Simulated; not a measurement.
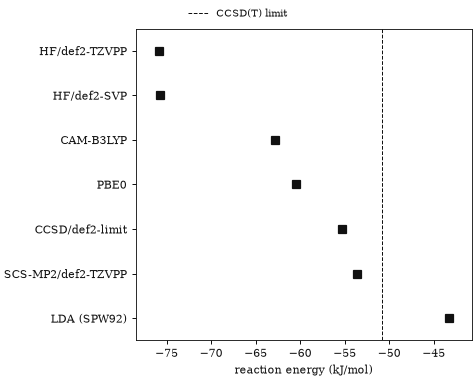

Electronic reaction energy of C₄H₁₀O (CCC(C)O) + H₂ ([H][H]) → C₃H₈O (CCCO) + CH₄ (C) (SMILES in brackets) at several levels (functionals in def2-TZVPP unless a basis is named), isolated molecules at PBE0-D4 triple-zeta geometries, minima by their frequencies, no zero-point or thermal terms. The line is frozen-core CCSD(T) at the basis limit (MP2 extrapolated from triple and quadruple zeta, plus CCSD(T) less MP2 in a smaller set). The distance of HF/def2-SVP and SCS-MP2/def2-TZVPP to the limit includes basis error.

Which level comes closest to the line (CCSD(T) limit), and which misses most?

Closest SCS-MP2/def2-TZVPP (−53.6 kJ/mol), against −50.8 kJ/mol; farthest HF/def2-TZVPP (−75.9 kJ/mol).

What range do the values span, the line included?

From −75.9 kJ/mol (HF/def2-TZVPP) to −43.3 kJ/mol (LDA (SPW92)).

Known limits of this run: one conformer of each flexible molecule.
